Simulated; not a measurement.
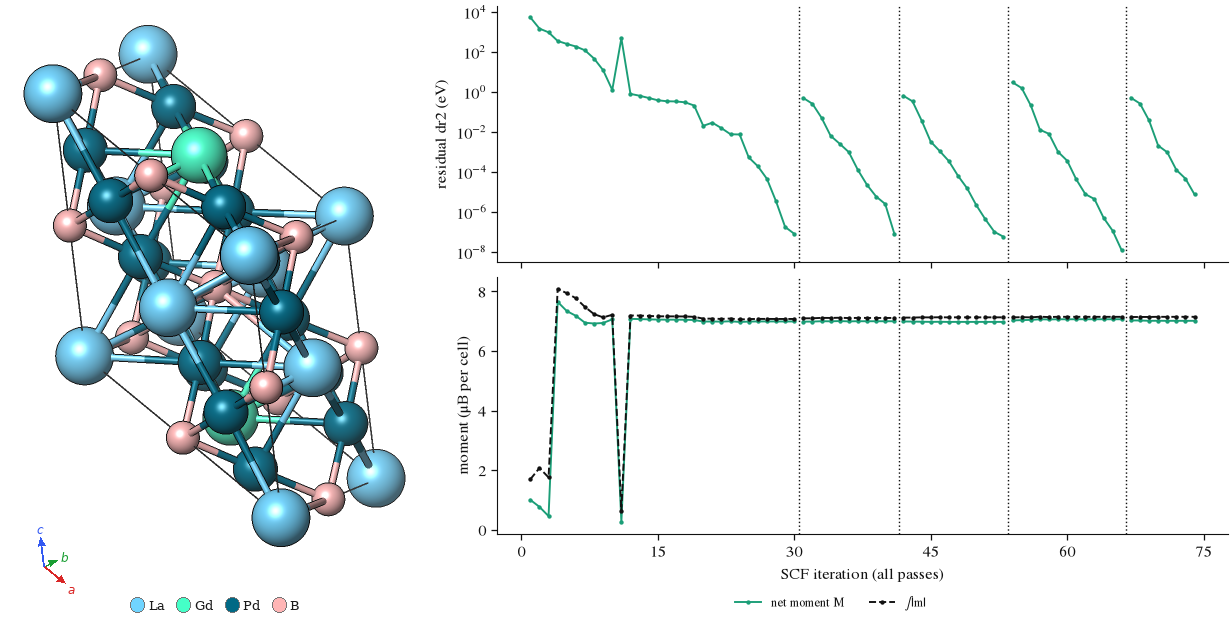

Beside the plot: the structure.

Figure. SCF iterations of a calculation: density residual dr2, magnetic moments. The run: La3GdB4Pd12 (20 atoms in the cell), by the program, DFT PBE, scalar-relativistic, plane waves, PAW; cutoff 420 eV, 4×4×4 k-mesh, Gaussian smearing of 0.05 eV, collinear spins. Each stretch between dotted lines is the SCF of one geometry step of a relaxation. dr2 is the charge part; the magnetisation has a residual of its own.

It did not finish: the time limit cut it off after 74 iterations in all. There are 5 passes, of 30, 11, 12, 13 and 8 iterations. In pass 5, the residual is still falling at the last step (down to 8 × 10⁻⁶). The program keeps the magnetisation out of the quasi-Newton mixer until iteration 8 and then restarts the mixer with it. The residual starts near 5 × 10³ and ends near 8 × 10⁻⁶ eV. The net moment goes from 1.0 to 7.0 μB per cell, with excursions between 0.3 and 7.6 on the way, though in an unconverged run this needn't be final.

Time and hardware: the PBE cell relaxation behind this (20 atoms in its input) was stopped at its time limit after 13 min of wall time on 8 threads of Arm Neoverse V1, with a peak memory of 4.3 GiB. The host was shared, and the program was a development build.
